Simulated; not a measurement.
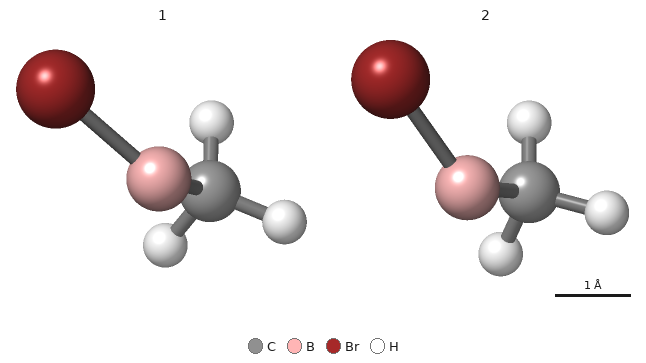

Two geometries of CH$_{3}$BBr (multiplicity 2), drawn at one scale. One is the start of a relaxation, the other its converged end. Style: ball-and-stick. Shown from a free direction.

The calculation used UKS PBE0-D4/def2-TZVP. Settings: force threshold 0.005 eV/Å; at most 150 steps.

Question: Which one is relaxed?

Answer: Structure 1 is the relaxed one. The start comes from PBE-D4/def2-SVP. After 13 accepted moves (15 points after the start) the energy has fallen by 0.020 eV. Largest force component: 0.48 eV/Å at the start, 0.0011 eV/Å at the end. The line search rejected the trial steps at points 6, 9 of the run, counted from 0. The forces were under the threshold at step 3 (counted from 0), but the run went on from there. The largest moves after the best rigid fit, 0.25 Å, are those of B and Br atoms. Largest moves by element: Br 0.25 Å, B 0.25 Å, H 0.23 Å, C 0.06 Å. Among the contacts that change: C–H 1.111 → 1.094 Å, B–C 1.553 → 1.542 Å, B–Br 1.900 → 1.890 Å. Among the angles between lasting bonds that change: B–C–H 109.3° → 112.9°, B–C–H 108.8° → 106.3°. Among other motions, groups turn about B–C by about 30°.

Cost: the PBE0-D4/def2-TZVP relaxation behind this (6 atoms in its input) needed 61 s on 2 threads (processor not recorded). The program was a development build.
